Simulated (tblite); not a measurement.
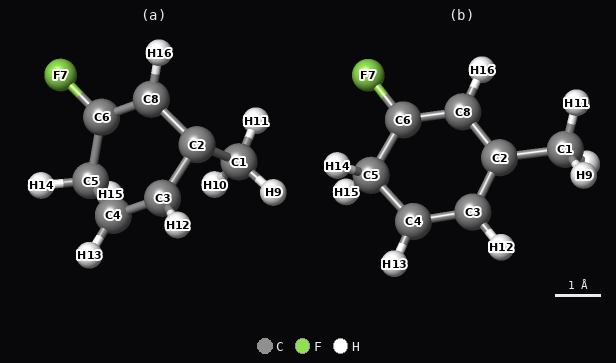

The structure of C7H8F (multiplicity 2) before (left) and after (right) a relaxation, at one scale.

Style: ball-and-stick. Shown at a tilt.

Theory: tblite 0.8.0, GFN2-xTB geometry optimisation, gas phase. 

What changed between the two?

H15 moves most after the best rigid fit: 1.72 Å. Largest moves by element: H 1.72 Å, C 0.80 Å, F 0.26 Å. Among the contacts that change: C2–C8 1.509 → 1.409 Å, C2–C3 1.483 → 1.410 Å, C1–H10 1.126 → 1.093 Å, C4–C5 1.467 → 1.492 Å. Among the angles between lasting bonds that change: C1–C2–C3 108.2° → 121.1°, C3–C2–C8 105.4° → 118.2°, C1–C2–C8 113.2° → 120.7°. After 63 geometry steps the energy has fallen by 1.923 eV. The run took 0.3 s on 1 thread of Arm Neoverse V2, with other jobs on the host.
